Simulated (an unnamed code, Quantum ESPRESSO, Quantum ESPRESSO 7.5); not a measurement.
# Cl-GaAs-Cl chair, 1 layer: response to a perpendicular field

How does Cl-GaAs-Cl chair, 1 layer respond to a gate-like field without added charge?

Program: Quantum ESPRESSO 7.5. Level of theory: plane-wave DFT, RPBE, GBRV ultrasoft pseudopotentials made under PBE (geometry and cross-check by the unnamed code with PAW datasets; geometry under PBE). Results are calculated unless marked as measured.

### Step 1. Starting point

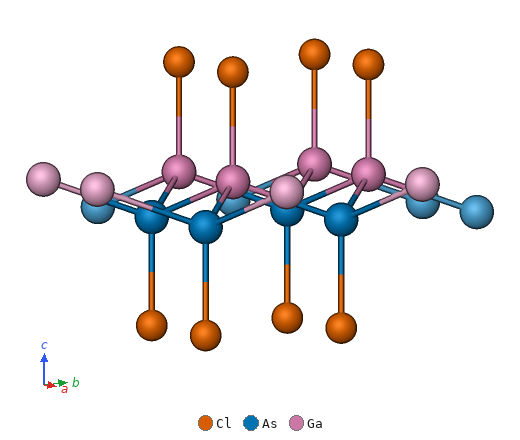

The starting structure, seen from the side, with the c axis up (chlorine orange, arsenic blue, gallium pink). 2×2×1 cells are drawn. Some periodic images of atoms are drawn too.

The cell holds 4 atoms: 2 Cl, 1 As and 1 Ga. Cell: a = 3.977 Å, b = 3.977 Å, c = 22.253 Å, α = 90.0°, β = 90.0°, γ = 120.0°. Vacuum lies along c.

This sheet is a model structure: its symmetry is held, and its stability is not tested here.

### Step 2. Relaxation with the unnamed code

A relaxation in the unnamed code fixes the structure of this slab for the runs on it.

input.yaml reads:

```yaml
crystal:
  lattice:
    - [3.9765, 0.0, 0.0]
    - [-1.98825, 3.4437500181, 0.0]
    - [0.0, 0.0, 22.2533333333]
  atoms:
    - { symbol: Cl, position: [0.6666666667, 0.3333333333, 0.3819652487] }
    - { symbol: As, position: [0.6666666667, 0.3333333333, 0.4812762133] }
    - { symbol: Ga, position: [0.3333333333, 0.6666666667, 0.5173756741] }
    - { symbol: Cl, position: [0.3333333333, 0.6666666667, 0.6180347513] }
kpoints:
  mp_grid: { grid: [12, 12, 1] }
hamiltonian:
  xc: pbe
scf:
  occupations: { method: fermi_dirac, width: 0.05 }
  convergence: { dr2_threshold: 1.0e-08 }
efield:
  axis: 3
  dipole_correction: true
  ramp_position: 0.97
  ramp_width: 0.04
relax:
  f_tol: 0.01
  cell: { fix: [c, alpha, beta] }
output:
  write_potential: true
  write_density: true
  volumetric_format: npy
```

Command:

```console
$ dft run input.yaml --threads 4 --pin off --max-ram 8192MiB --backend cpu --events-out ev --progress --plain --runs-dir out
```

Numbers of over 12 decimals in the logs are rounded to 6 here.

Log:

```text
Warning: relax.cell: scf.convergence.dr2_threshold = 1e-8 eV is looser than the 4e-10 eV advised for a relaxation that steers and ends on the stress (1e-10 eV for each atom of the cell: 4). What an SCF threshold leaves in a stress goes as its square root, and in the free energy as the threshold itself, and one threshold admits the most on a small cell: [figures from the program's tests cut] Set scf.convergence.dr2_threshold to 4e-10 eV or tighter. The threshold is an SCF's pass mark: one that does not reach it within its budget of iterations ends unconverged, or closes short of it on a stop that the run arms, and scf.convergence.dr2_threshold's page says what that costs each kind of run
Engine: dft, aarch64-unknown-linux-gnu
Pseudopotentials: kind: paw
Pseudopotential: Cl, paw, valence charge 7, recommended cutoff 420 eV (normal), Cl.paw
Pseudopotential: As, paw, valence charge 15, recommended cutoff 420 eV (normal), As.paw
Pseudopotential: Ga, paw, valence charge 13, recommended cutoff 420 eV (normal), Ga.paw
Functional definition: PBE
  parameter kappa = 0.804
  parameter beta = 0.066725
  exchange = pbe_x(kappa = kappa, mu = beta*pi^2/3)
  correlation = pbe_c(beta = beta)
Crystal: 4 atoms, lattice volume = 304.739 Å³
Basis set: ecut = 420 eV, 6003 PW (Γ), exchange–correlation on 54×54×300 points (8 copies of the dense FFT grid, shifted against one another)
Bands: 26, of which v1, the nominal top of the filled ones, is band 21 counted from 1 (20 counted from 0)
Symmetry: 6 space group operations
Space group: P3m1 (ITA 156), of the structure as read, at distance tolerance 6.7e-5 Å
k-points: 19 of 144 (time reversal used)
Non-local potential: Cl, projectors of the file, l = 0: 2, l = 1: 2, l = 2: 2
Non-local potential: As, projectors of the file, l = 0: 2, l = 1: 2, l = 2: 3, l = 3: 1
Non-local potential: Ga, projectors of the file, l = 0: 2, l = 1: 2, l = 2: 3, l = 3: 1
PAW form: soft (Blöchl's): semilocal exchange-correlation on the pseudo side does not see the compensation charge
PAW one-centre angular grid: Cl, 110 points (default); XC on 64 Gauss nodes
PAW one-centre angular grid: As, 590 points (default); XC on 64 Gauss nodes
PAW one-centre angular grid: Ga, 590 points (default); XC on 64 Gauss nodes
Initial density: superposition of atomic densities (neutral atoms: chi_scale 0, normalization atom), corrected by the library's trained network
Initial wavefunctions: pseudopotential atomic-orbital guess
Functional: x = pbe(κ = 0.804, μ = 0.219515), c = pbe(β = 0.066725)
SCF iter   1: F=—  HF=-10800.459146 eV  |F-HF|=—  |Δ(HF+E_count)|=         —  Δρ=1.24e-3  dr2=7.27e-3  ethr=1.77e-3  p=-0.102 e·Å  D=-6.08e-2 V/Å  ΔV_dip=1.35 eV  dr2_dipole=6.39e-4  V_vac-E_F(+/−)=6.46/5.11 eV  ⟨swp⟩=7.4  Hψ=2657  notcnv=0
efield: sawtooth ramp at fractional position 0.9700 (set: `efield.ramp_position`, or a place that a band, a saddle search or an elastic batch's reference lends), width 0.0400; the density the first Hamiltonian is built on has a dipole p = -0.102 e·Å; the dipole correction subtracts the counter field D = -6.08e-2 V/Å, which shifts the + side's vacuum level by +1.35 eV against the − side's; the planar-averaged density in the ramp window peaks in size at 1.1e-5 e/Å³
preconditioner: auto → Resta (q_TF=auto, 1.961 Å⁻¹)  ε∞=1.8  [insulator: Δε(μ)=1.384 eV  Ē_g=13.088 eV  σ=0.050 eV  W_gap=1.00  n_scr=42 (ndim 8)  ℏωp=12.0 eV  f_vac=0.638  D(μ)=0.00/eV (n_scr^D=0)  ε∞_Penn≈1.8  vacuum switching on, ρ_ref=1.2e-2 e/Å³]
SCF iter   2: F=—  HF=-10800.459213 eV  |F-HF|=—  |Δ(HF+E_count)|=   6.70e-5  Δρ=6.32e-4  dr2=3.01e-3  ethr=1.73e-5  p=-0.088 e·Å  D=-5.22e-2 V/Å  ΔV_dip=1.16 eV  dr2_dipole=6.62e-4  V_vac-E_F(+/−)=6.35/5.19 eV  ⟨swp⟩=3.3  Hψ=1169  notcnv=0  defer=8
SCF iter   3: F=—  HF=-10800.459146 eV  |F-HF|=—  |Δ(HF+E_count)|=   6.71e-5  Δρ=3.45e-4  dr2=1.16e-3  ethr=7.16e-6  p=-0.098 e·Å  D=-5.83e-2 V/Å  ΔV_dip=1.30 eV  dr2_dipole=3.43e-4  V_vac-E_F(+/−)=6.42/5.12 eV  ⟨swp⟩=2.1  Hψ=614  notcnv=0  defer=8
SCF iter   4: F=—  HF=-10800.459115 eV  |F-HF|=—  |Δ(HF+E_count)|=   3.02e-5  Δρ=1.57e-4  dr2=1.04e-4  ethr=2.76e-6  p=-0.094 e·Å  D=-5.57e-2 V/Å  ΔV_dip=1.24 eV  dr2_dipole=1.30e-5  V_vac-E_F(+/−)=6.39/5.15 eV  ⟨swp⟩=1.6  Hψ=536  notcnv=0  defer=8
SCF iter   5: F=—  HF=-10800.459181 eV  |F-HF|=—  |Δ(HF+E_count)|=   6.59e-5  Δρ=5.39e-5  dr2=1.10e-5  ethr=2.48e-7  p=-0.093 e·Å  D=-5.50e-2 V/Å  ΔV_dip=1.22 eV  dr2_dipole=1.03e-6  V_vac-E_F(+/−)=6.38/5.15 eV  ⟨swp⟩=2.2  Hψ=770  notcnv=0  defer=8
SCF iter   6: F=—  HF=-10800.459187 eV  |F-HF|=—  |Δ(HF+E_count)|=   6.18e-6  Δρ=1.42e-5  dr2=6.72e-7  ethr=2.62e-8  p=-0.092 e·Å  D=-5.48e-2 V/Å  ΔV_dip=1.22 eV  dr2_dipole=6.50e-9  V_vac-E_F(+/−)=6.38/5.16 eV  ⟨swp⟩=2.7  Hψ=863  notcnv=0  defer=8
SCF iter   7: F=—  HF=-10800.459207 eV  |F-HF|=—  |Δ(HF+E_count)|=   1.96e-5  Δρ=4.85e-6  dr2=1.22e-7  ethr=1.60e-9  p=-0.092 e·Å  D=-5.47e-2 V/Å  ΔV_dip=1.22 eV  dr2_dipole=4.34e-10  V_vac-E_F(+/−)=6.37/5.16 eV  ⟨swp⟩=2.3  Hψ=719  notcnv=0  defer=8
SCF iter   8: F=-10800.459207 eV  HF=-10800.459207 eV  |F-HF|=2.36e-8  |Δ(HF+E_count)|=   1.36e-7  Δρ=1.45e-6  dr2=7.73e-9  ethr=2.38e-11  p=-0.092 e·Å  D=-5.47e-2 V/Å  ΔV_dip=1.22 eV  dr2_dipole=1.48e-10  V_vac-E_F(+/−)=6.38/5.16 eV  ⟨swp⟩=7.0  Hψ=3411  notcnv=0
SCF 1 converged in 8 iterations: F = -10800.459207 eV  dr2 = 7.73e-9
  greatest PAW one-centre occupation: 0.999 electrons in one spin orbital (limit 2), on the As atom at site 1 (counted from 0), in its partial waves of l = 2
relax step   1: F+E_penalty+E_count = -10800.45920709 eV  Δ(F+E_penalty+E_count) = +0.000e0 eV  max|allowed force component| = 1.094e0 eV/Å  Δτ_max = 0.0000 Å  P = +0.349 GPa  Ω = 304.739 Å³  fix = [c, alpha, beta]  reactions: c -1.706 GPa  (8 SCF iters, accepted)
Crystal: 4 atoms, lattice volume = 327.024 Å³
Basis set: ecut = 420 eV, 6351 PW (Γ), exchange–correlation on 54×54×300 points (8 copies of the dense FFT grid, shifted against one another)
Initial density: handed on by an earlier stage of this run
Initial wavefunctions: those handed on with the density
iter 1 solved again at ethr=1.66e-4 eV; its pass at ethr=3.10e-3 eV (dr2=6.96e-2 eV) is discarded
SCF iter   1: F=—  HF=-10800.627094 eV  |F-HF|=—  |Δ(HF+E_count)|=         —  Δρ=5.45e-3  dr2=7.09e-2  ethr=1.66e-4  p=-0.099 e·Å  D=-5.47e-2 V/Å  ΔV_dip=1.22 eV  dr2_dipole=1.69e-3  V_vac-E_F(+/−)=6.69/5.47 eV  ⟨swp⟩=1.0  Hψ=3224  notcnv=0
[...]
relax step   4: F+E_penalty+E_count = -10800.63780364 eV  Δ(F+E_penalty+E_count) = -1.054e-2 eV  max|allowed force component| = 2.711e-2 eV/Å  Δτ_max = 0.0286 Å  P = -0.007 GPa  Ω = 337.905 Å³  energy of the carried Pulay correction = -1.212e-3 eV  fix = [c, alpha, beta]  reactions: c +0.004 GPa  (8 SCF iters, accepted)
[...]
relax step   5: F+E_penalty+E_count = -10800.63784778 eV  Δ(F+E_penalty+E_count) = -4.414e-5 eV  max|allowed force component| = 2.014e-3 eV/Å  Δτ_max = 0.0016 Å  P = +0.001 GPa  Ω = 337.645 Å³  energy of the carried Pulay correction = -1.203e-3 eV  fix = [c, alpha, beta]  reactions: c -0.000 GPa  (6 SCF iters, accepted)
Basis set: ecut = 420 eV, 6501 PW (Γ), exchange–correlation on 60×60×300 points (8 copies of the dense FFT grid, shifted against one another)
Initial wavefunctions: pseudopotential atomic-orbital guess (no wavefunctions were taken with the density)
iter 1 solved again at ethr=3.90e-7 eV; its pass at ethr=3.10e-3 eV (dr2=1.64e-4 eV) is discarded
SCF iter   1: F=—  HF=-10800.625724 eV  |F-HF|=—  |Δ(HF+E_count)|=         —  Δρ=3.53e-4  dr2=1.25e-5  ethr=3.90e-7  p=-0.077 e·Å  D=-4.12e-2 V/Å  ΔV_dip=0.92 eV  dr2_dipole=7.65e-9  V_vac-E_F(+/−)=6.63/5.71 eV  ⟨swp⟩=3.0  Hψ=3833  notcnv=0
efield: sawtooth ramp at fractional position 0.9700 (set: `efield.ramp_position`, or a place that a band, a saddle search or an elastic batch's reference lends), width 0.0400; the density the first Hamiltonian is built on has a dipole p = -0.077 e·Å; the dipole correction subtracts the counter field D = -4.12e-2 V/Å, which shifts the + side's vacuum level by +0.92 eV against the − side's; the planar-averaged density in the ramp window peaks in size at 1.1e-6 e/Å³
preconditioner: auto → Resta (q_TF=auto, 1.928 Å⁻¹)  ε∞=1.8  [insulator: Δε(μ)=0.731 eV  Ē_g=13.026 eV  σ=0.050 eV  W_gap=1.00  n_scr=42 (ndim 8)  ℏωp=11.4 eV  f_vac=0.651  D(μ)=0.00/eV (n_scr^D=0)  ε∞_Penn≈1.8  vacuum switching on, ρ_ref=1.2e-2 e/Å³]
SCF iter   2: F=—  HF=-10800.635570 eV  |F-HF|=—  |Δ(HF+E_count)|=   9.85e-3  Δρ=1.78e-4  dr2=3.80e-6  ethr=2.98e-8  p=-0.077 e·Å  D=-4.12e-2 V/Å  ΔV_dip=0.92 eV  dr2_dipole=1.21e-8  V_vac-E_F(+/−)=6.63/5.71 eV  ⟨swp⟩=2.4  Hψ=949  notcnv=0
SCF iter   3: F=—  HF=-10800.639178 eV  |F-HF|=—  |Δ(HF+E_count)|=   3.61e-3  Δρ=4.58e-5  dr2=1.36e-6  ethr=9.04e-9  p=-0.077 e·Å  D=-4.13e-2 V/Å  ΔV_dip=0.92 eV  dr2_dipole=6.82e-8  V_vac-E_F(+/−)=6.63/5.71 eV  ⟨swp⟩=2.3  Hψ=833  notcnv=0
SCF iter   4: F=—  HF=-10800.639505 eV  |F-HF|=—  |Δ(HF+E_count)|=   3.27e-4  Δρ=9.91e-6  dr2=2.03e-7  ethr=3.25e-9  p=-0.077 e·Å  D=-4.12e-2 V/Å  ΔV_dip=0.92 eV  dr2_dipole=5.02e-8  V_vac-E_F(+/−)=6.63/5.71 eV  ⟨swp⟩=2.0  Hψ=772  notcnv=0
SCF iter   5: F=—  HF=-10800.639526 eV  |F-HF|=—  |Δ(HF+E_count)|=   2.07e-5  Δρ=3.49e-6  dr2=8.74e-8  ethr=4.82e-10  p=-0.077 e·Å  D=-4.13e-2 V/Å  ΔV_dip=0.92 eV  dr2_dipole=2.36e-8  V_vac-E_F(+/−)=6.63/5.71 eV  ⟨swp⟩=2.0  Hψ=636  notcnv=0
SCF iter   6: F=-10800.639529 eV  HF=-10800.639528 eV  |F-HF|=8.20e-7  |Δ(HF+E_count)|=   2.37e-6  Δρ=1.37e-6  dr2=9.56e-9  ethr=2.38e-11  p=-0.077 e·Å  D=-4.12e-2 V/Å  ΔV_dip=0.92 eV  dr2_dipole=1.99e-9  V_vac-E_F(+/−)=6.63/5.71 eV  ⟨swp⟩=9.6  Hψ=3461  notcnv=0
SCF 6 converged in 6 iterations: F = -10800.639529 eV  dr2 = 9.56e-9
relax step   6: F+E_penalty+E_count = -10800.63952900 eV  Δ(F+E_penalty+E_count) = -1.681e-3 eV  max|allowed force component| = 2.300e-3 eV/Å  Δτ_max = 0.0000 Å  P = +0.005 GPa  Ω = 337.645 Å³  fix = [c, alpha, beta]  reactions: c +0.001 GPa  stress off target by 7.89e-3 GPa on what of the cell is left free  SCF on the basis re-selected at this cell (its energy is not comparable with the rows above)  (6 SCF iters)
basis re-selected at this cell: Δ(F+E_penalty+E_count) = -1.681e-3 eV, ΔP = +0.005 GPa vs the last step (what re-selecting the basis moved, of the pressure what is left beyond the Pulay correction that the steps carried, after the strain that the cell walked since its last selection, with what the two solves' SCF thresholds leave and, on support functions, any second-order correction that the steps lacked; it is no measure of the basis error at this ecutwfc). The dense FFT grid was sized anew with the basis: this SCF ran on 30×30×150 points, the steps before it on 27×27×150, so part of this shift can come from that change (see relax.cell in the input reference). [rest of the remark cut]
WARN: The output density's exchange-correlation potential varies sharply where the density is thin. Do not read a vacuum level from v_tot or v_xc, or from such a field of the output density. On a cell that repeats whose density bears no net charge and no dipole along the vacuum's axis use v_es (v_loc + v_h of the components); under efield.dipole_correction with no amplitude use v_es + v_field, which holds any externa [...]
SCF converged after 6 iterations
Free energy (F): -10800.639529 eV
Harris-Foulkes:  -10800.639528 eV  (|F-HF|=8.20e-7)
Internal energy: -10800.639513 eV  (E = F + TS)
E sigma→0 (E₀):  -10800.639521 eV
Entropy (-TS):   -0.000016 eV (-0.004 meV/atom)
Fermi energy:    -2.940522 eV
Dipole field:    D = -0.041196 V/Å  (p = -0.076870 e·Å, saw-weighted, corrected)
Work function:   Φ+ = 6.6308 eV   Φ− = 5.7140 eV
Levels:          The Fermi level and band energies are counted from a zero that moves with the ramp; work functions are not
--- Per-component energies (eV) ---
  E_band       = -763.014946
  E_kinetic    = 537.436983
  E_local      = -27537.248716  (includes V_loc(G=0)·N_el)
  E_nonlocal   = -187.345229
  E_hartree    = 13488.378294
  E_xc         = -360.048454
  E_vxc        = -377.839333  (∫ρ·V_xc dr)
  E_paw        = -5143.817851  (= ΣΔE_a)
  E_vpaw       = -175.125922  (= ΣTr[D̂ρ^β])
  E_aug_tail   = 0.000091  (compensation charges beyond the density's cutoff)
  E_efield     = 0.001583  (sawtooth field / dipole correction)
  E_vefield    = 0.349773  (∫n·V_field dr)
  E_ewald      = 8402.003784
  E_smearing   = -0.000016  (= −TS)
  E_closure    = -0.000000  (closes the sum)
  Σ components = -10800.639529   (vs F -10800.639529, Δ=0.00e0)
--- Forces (eV/Å), atoms counted from 1 ---
  atom   1  Cl     0.00000000    -0.00000000    -0.00177922
  atom   2  As     0.00000000     0.00000000     0.00229149
  atom   3  Ga     0.00000000    -0.00000000     0.00053158
  atom   4  Cl     0.00000000    -0.00000000    -0.00107806
  max |Σ_I F_I| component: 3.42e-5 eV/Å
--- Stress (GPa, compression-positive) ---
        0.007887       0.000000       0.000000
        0.000000       0.007887      -0.000000
        0.000000      -0.000000       0.000641
  P = ⅓ Tr σ = 0.0055 GPa (0.055 kbar)
--- Band table (eV; the first three rows and the last of 19) ---
  k-point 0: bands = [... 17 lower, -4.7606, -4.7606, -3.3389, -3.3389, -2.6084, -1.1859, 1.2680, 1.2680, ... 1 higher]
  k-point 1: bands = [... 17 lower, -4.8472, -4.7839, -3.8757, -3.4056, -1.9459, -1.1347, 1.1726, 1.4779, ... 1 higher]
  k-point 2: bands = [... 17 lower, -5.0524, -4.8463, -4.4194, -3.5620, -1.2176, -0.9967, 1.2160, 2.0397, ... 1 higher]
  k-point 18: bands = [... 17 lower, -5.6329, -5.2589, -5.1293, -4.6120, -0.3741, 1.2458, 2.6319, 2.6756, ... 1 higher]
--- Relaxed structure (5 steps of the walk, 5 accepted, 1 SCFs on fresh bases) ---
  F+E_penalty+E_count = -10800.63952900 eV   max|allowed force component| = 2.300e-3 eV/Å   (the final SCF, on the basis selected at the relaxed cell)
  cell:  # Å, volume = 337.6449 Å³
    - [4.185692, 0, 0]
    - [-2.092846, 3.624915, 0]
    - [0, 0, 22.2533333333]
  atoms:
    - { symbol: Cl, position: [0.666667, 0.333333, 0.385140] }
    - { symbol: As, position: [0.666667, 0.333333, 0.483709] }
    - { symbol: Ga, position: [0.333333, 0.666667, 0.516308] }
    - { symbol: Cl, position: [0.333333, 0.666667, 0.613495] }
```

Run time: 23 s. Hardware: 4 threads of Arm Neoverse V1, shared host; peak memory 0.7 GiB.

Step by step:

| step | energy less that of the first step (eV) | largest force component (eV/Å) | pressure (GPa) | volume (Å³) |
| --- | --- | --- | --- | --- |
| 1 | 0.0000 | 1.0942 | 0.35 | 304.74 |
| 2 | -0.1507 | 0.4639 | 0.41 | 327.02 |
| 3 | -0.1681 | 0.2878 | -0.20 | 340.50 |
| 4 | -0.1786 | 0.0271 | -0.01 | 337.90 |
| 5 | -0.1786 | 0.0020 | 0.00 | 337.64 |
| 6* | -0.1803 | 0.0023 | 0.01 | 337.64 |

Relaxation steps marked * repeat the geometry before them on a plane-wave basis chosen anew for their cell, so energy and pressure can jump there.

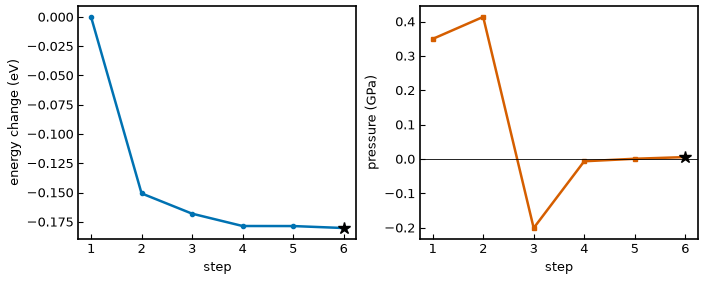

Energy and pressure along the relaxation. Stars mark steps on a basis chosen anew.

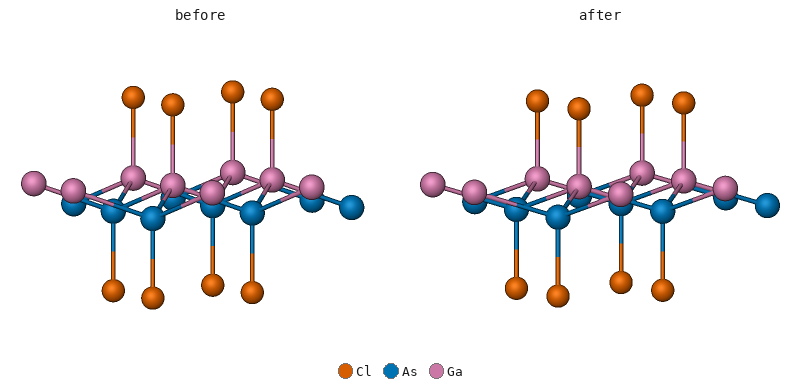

The structure before and after the relaxation, drawn at the same scale.

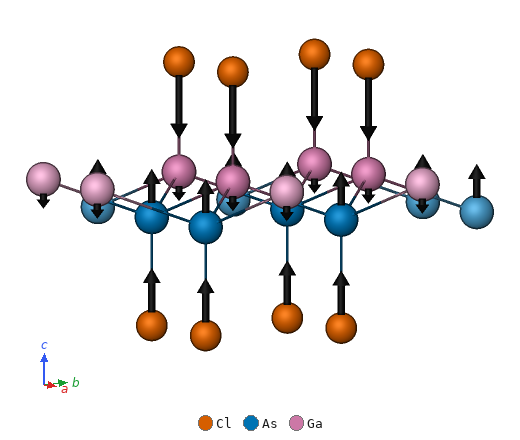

Displacements in the relaxation, exaggerated, measured against the changing cell; the longest in the cell stands for 0.10 Å. 2×2×1 cells are drawn. Some periodic images of atoms are drawn too.

| cell as run | before | after | change |
| --- | --- | --- | --- |
| a (Å) | 3.977 | 4.186 | +5.3 % |
| b (Å) | 3.977 | 4.186 | +5.3 % |

The atoms that moved most (Å, along periodic axes as changes of fractional coordinates times the final cell, across vacuum about the mean position):

| atom | dx | dy | dz | length |
| --- | --- | --- | --- | --- |
| Cl4 | 0.000 | 0.000 | -0.101 | 0.101 |
| Cl1 | 0.000 | 0.000 | 0.071 | 0.071 |
| As2 | 0.000 | 0.000 | 0.054 | 0.054 |
| Ga3 | 0.000 | 0.000 | -0.024 | 0.024 |

Final coordinates:

```xyz
4
Lattice="4.1857 0.0000 0.0000 -2.0928 3.6249 0.0000 0.0000 0.0000 22.2533" Properties=species:S:1:pos:R:3
Cl    2.0928    1.2083    8.5706
As    2.0928    1.2083   10.7641
Ga    0.0000    2.4166   11.4896
Cl    0.0000    2.4166   13.6523
```

Numbers from this step:

* free energy: -10800.6395 eV
* Fermi energy: -2.941 eV
* gap by band count: 0.7305 eV
* symmetry operations: 6
* dipole along the normal: -0.07687 e·Å
* vacuum level at the upper face over a Fermi level inside the gap: 6.631 eV
* vacuum level at the lower face over a Fermi level inside the gap: 5.714 eV

(Part 1 of 6 ends here.)

[Logs are printed without paths, hosts, clocks, repeated set-up lines and the standing remarks that a program may print on its own settings, such as how far it seeks lower states.]

[Hosts, paths, dates, database ids (printed as entryN), source tags and the programs' standing remarks are cut or masked in the printed files.]

[Maps of the electrostatic potential energy from the unnamed code leave out the sawtooth potential of an applied field or a dipole correction, so their vacuum need not be flat; planar profiles and work functions include it.]
